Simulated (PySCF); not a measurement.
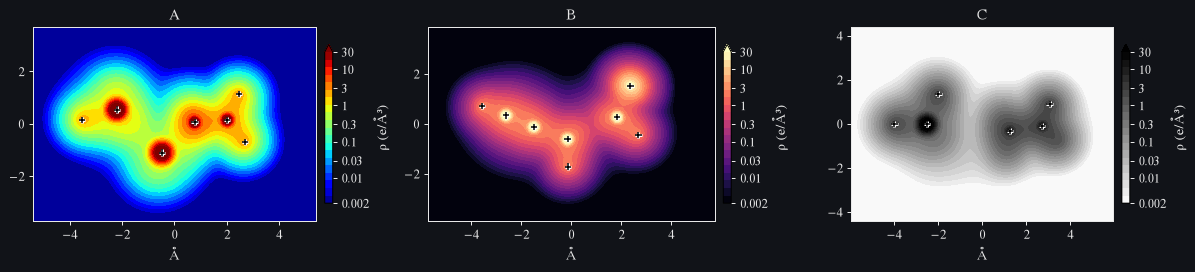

The electron density of 3 systems, each on a plane through atoms (crosses mark nuclei in the plane).

Level of theory: PySCF, PBE0/pcSseg-1, SCF density, gas phase, non-relativistic.

System 1: C6H6FN, the plane of atoms C2, C3 and H10. Geometry: GFN2-xTB.

```yaml
atoms:
  - { symbol: C, position_ang: [1.8327, -1.6744, 1.3318] }
  - { symbol: C, position_ang: [1.3236, -0.9168, 0.5569] }
  - { symbol: C, position_ang: [0.6459, -0.0284, -0.3516] }
  - { symbol: C, position_ang: [0.1680, 1.3337, 0.2080] }
  - { symbol: C, position_ang: [-1.2353, 1.0683, -0.3614] }
  - { symbol: F, position_ang: [-2.2747, 1.2574, 0.5069] }
  - { symbol: C, position_ang: [-0.8252, -0.3619, -0.6309] }
  - { symbol: N, position_ang: [-1.5091, -1.3670, -0.8871] }
  - { symbol: H, position_ang: [2.3042, -2.3248, 2.0060] }
  - { symbol: H, position_ang: [1.2163, 0.0674, -1.2800] }
  - { symbol: H, position_ang: [0.1537, 1.3474, 1.2958] }
  - { symbol: H, position_ang: [0.6803, 2.2160, -0.1665] }
  - { symbol: H, position_ang: [-1.4778, 1.6276, -1.2721] }
  - { symbol: H, position_ang: [-1.0031, -2.2452, -0.9780] }
```

System 2: CH7NPSi (SMILES C=N[SiH2][PH3+]) (charge +1), the plane of atoms H5, C1 and H6. Geometry: GFN2-xTB.

```xyz
11

C    -2.2268    0.8672    0.0776
N    -1.0639    0.4235   -0.0857
Si   -0.1235   -0.9655    0.1924
P     1.8482   -0.0071   -0.7364
H    -3.0443    0.3153    0.5394
H    -2.4495    1.8754   -0.2614
H     0.2869   -1.2239    1.5649
H    -0.3546   -2.0954   -0.6957
H     3.0113   -0.7453   -0.7819
H     2.3304    1.1463   -0.1577
H     1.7910    0.4123   -2.0472
```

System 3: C4H12BPSi (SMILES [SiH3]PBC1CCC1), the plane of atoms H9, Si1 and H10. Geometry: GFN2-xTB.

```xyz
19

Si    2.9555    0.3034    0.3521
P     2.0480   -1.6346   -0.2498
B     0.2932   -1.2762   -0.7048
C    -0.6155   -0.4746    0.2996
C    -0.7440    1.0438   -0.0230
C    -2.2536    0.9580    0.2287
C    -2.1569   -0.5726    0.2153
H     2.6605    1.4223   -0.5508
H     2.4492    0.6124    1.6887
H     4.3988    0.0718    0.3777
H     2.6388   -1.8072   -1.4849
H    -0.1426   -1.6952   -1.7094
H    -0.2912   -0.5871    1.3386
H    -0.5052    1.2721   -1.0610
H    -0.1781    1.7126    0.6227
H    -2.8891    1.4073   -0.5324
H    -2.5384    1.3527    1.2023
H    -2.6432   -1.0904    1.0399
H    -2.4960   -1.0094   -0.7222
```

Match each panel to its system.

Answer. Panel A is system 2, CH7NPSi: the plane holds C, N, Si, P and H. C–N (1.26 Å): the density is about 2.8 e/Å³ at the midpoint. Panel B is system 1, C6H6FN: the plane holds C, F and H. C–C (1.20 Å): ρ at the midpoint is about 2.7 e/Å³. Panel C is system 3, C4H12BPSi: the plane holds Si, C and H. C–C (1.53 Å): ρ is about 1.6 e/Å³ halfway.

Timing: 3 timed runs behind this (PBE0/pcSseg-1 NMR shielding; inputs of 11 to 19 atoms) took 21 to 44 s of wall time each, on one thread of AMD EPYC 7R13 or Intel Xeon Platinum 8488C. The hosts were shared with other jobs.
